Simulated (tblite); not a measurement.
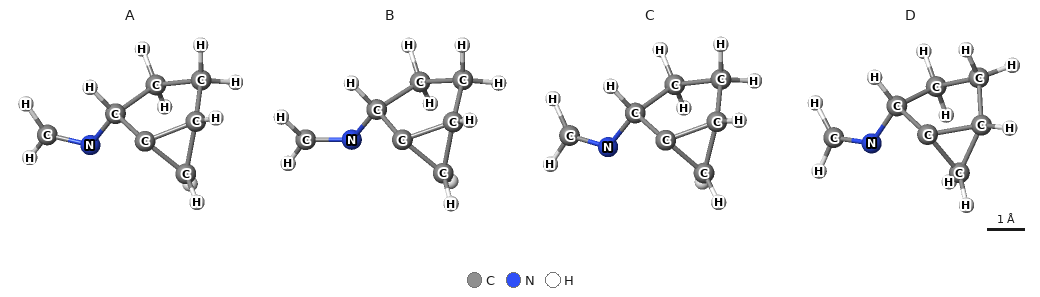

4 geometries from one relaxation of C$_{7}$H$_{10}$N (multiplicity 2), in shuffled order. The picture is a ball-and-stick view, seen from a free direction.

All numbers below come from tblite, GFN2-xTB geometry optimisation, gas phase. 

Question: Order the frames from highest to lowest energy.

Answer: D, C, A, B. They are steps 0, 18, 47, 102, at +0.960 eV, +0.126 eV, +0.034 eV relative to the last. After 102 geometry steps the energy has fallen by 0.960 eV. The largest move after the best rigid fit is that of an H atom, 1.08 Å. By element the largest moves are H 1.08 Å, N 0.56 Å, C 0.38 Å. Near-neighbour distances that change, for instance: C–C 1.538 → 1.469 Å, C–C 1.544 → 1.496 Å, C–C 1.487 → 1.528 Å, C–C 1.516 → 1.476 Å. Among the angles between lasting bonds that change: C–C–C 108.5° → 121.9°, C–C–H 110.1° → 118.4°, C–C–C 126.1° → 118.4°. Among other motions, torsion angles change about C–N by about 45°. The run took 0.63 s on 1 thread of Arm Neoverse V1, on a shared host.
